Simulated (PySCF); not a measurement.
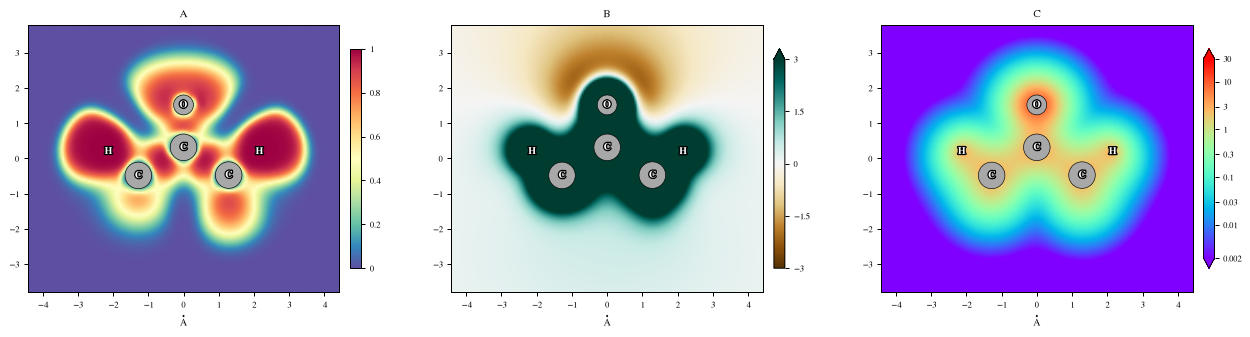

C$_{3}$H$_{6}$O (SMILES CC(C)=O): 3 fields on the plane of atoms C2, C3 and H9, with unlabelled colour scales. Grey discs cover the atomic cores.

Geometry: PBE0-D3(BJ)/def2-SVP.

Theory: DFT single point, gas phase, functional PBE0 in PySCF 2.14.0, density-fitted response routines.

Which field does each panel show? The fields are: electron density, electron localisation function and electrostatic potential.

Answer. Panel A: electron localisation function. Panel B: electrostatic potential (strongly positive close to the atoms, with negative regions outside electron-rich atoms). Panel C: electron density. From the grid: C–O (1.21 Å): the density is about 3.4 e/Å³ at the midpoint; the ELF peaks at about 0.85 between the atoms: a multiple bond. C–C (1.51 Å): ρ at the midpoint is about 1.8 e/Å³; the ELF peaks at about 0.95 between the atoms (a covalent bond).

Timing: the PySCF run behind this (10 atoms in its input) took 6.1 s (wall time) on one thread of Arm Neoverse V1, with a peak memory of 0.56 GiB. The host was shared with other jobs.
